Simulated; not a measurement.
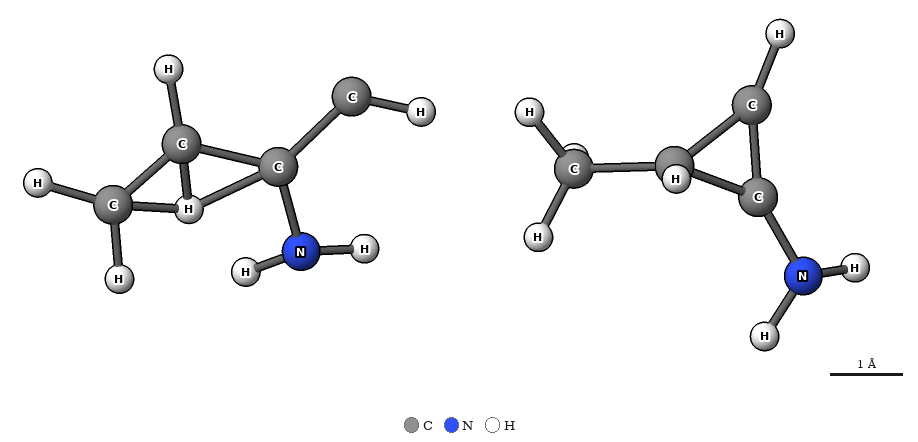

Two geometries of C4H7N, drawn at one scale. One is the start of a relaxation, the other its converged end. Style: ball-and-stick. Shown at a tilt.

Computed with RKS PBE0-D4/def2-SVP. (no spin polarisation; force threshold 0.02 eV/Å; at most 50 steps)

### Which of the two is the end point?

The right one is the relaxed one. The run was meant to prepare an end point of a later path (hydrogen shift) calculation, from a guessed geometry; whether the relaxed structure still is that end point isn't judged here. The largest move after the best rigid fit is that of an H atom, 1.99 Å. By element the largest moves are H 1.99 Å, C 0.86 Å, N 0.70 Å. Near-neighbour distances that change, for instance: C–H 1.404 → 2.772 Å, C–H 1.090 → 2.169 Å, C–C 2.482 → 1.508 Å, C–C 1.285 → 1.517 Å. New bonds form, among them: C–C (2.48 → 1.51 Å). Bonds break, among them: C–H (1.09 → 2.17 Å). Bond angles that change, for instance: C–C–H 51.2° → 110.8°, C–C–C 118.7° → 65.0°, H–C–H 159.1° → 107.7°. The energy falls by 7.922 eV in 38 accepted moves (43 points after the start). The largest force component goes from 8.5 to 0.014 eV/Å. The line search rejected the trial steps at points 9, 18, 19, 22, 40 of the run, counted from 0. Cost: 2.8 min on 2 threads of Intel(R) Xeon(R) Platinum 8175M CPU @ 2.50GHz (Skylake/Cascade Lake), with other jobs on the host, peak memory 0.24 GiB.
